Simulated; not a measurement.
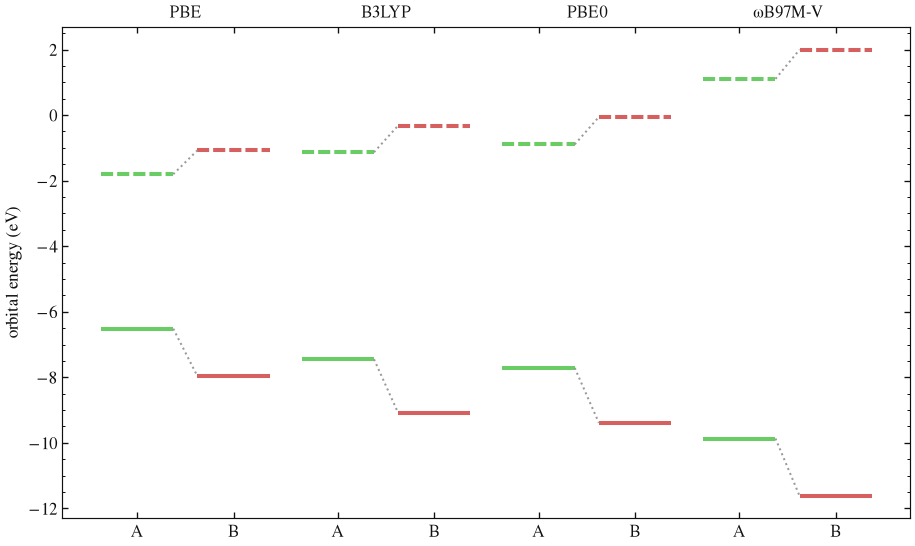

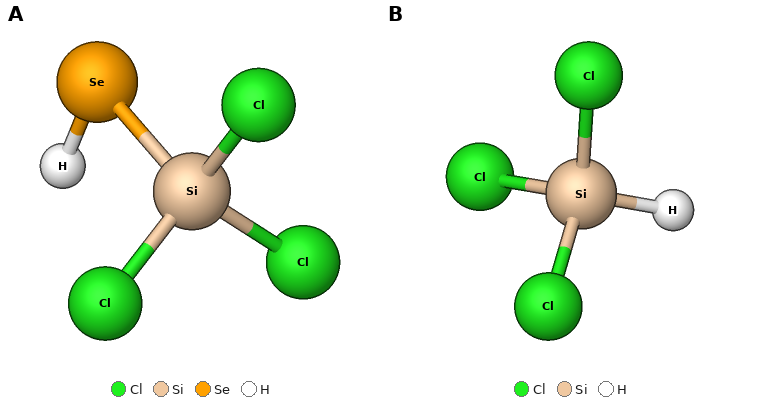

One change: A, SiHSeCl₃ (SMILES Cl[Si](Cl)(Cl)[SeH]), becomes B, SiHCl₃ (SMILES Cl[SiH](Cl)Cl). SeH on Si is replaced by H. HOMO (solid) and LUMO (dashed) computed in def2-TZVPP at PBE0-D4/def2-TZVP geometries, both minima by their frequencies, gas phase. Empty levels above zero depend strongly on the basis.

What does the change do to HOMO and LUMO?

Answer. PBE: the HOMO falls by 1.45 eV, the LUMO rises by 0.73 eV, and the separation goes from 4.71 to 6.89 eV. B3LYP: the HOMO falls by 1.63 eV, the LUMO rises by 0.81 eV, and the separation goes from 6.32 to 8.76 eV. PBE0: the HOMO falls by 1.67 eV, the LUMO rises by 0.83 eV, and the separation goes from 6.82 to 9.33 eV. ωB97M-V: the HOMO falls by 1.75 eV, the LUMO rises by 0.89 eV, and the separation goes from 10.97 to 13.62 eV.

Do the functionals agree on the effect?

Answer. They agree on the direction for both levels; the HOMO shift lies between −1.75 and −1.45 eV and the LUMO shift between 0.73 and 0.89 eV, while the separations themselves differ by up to 6.7 eV between functionals.
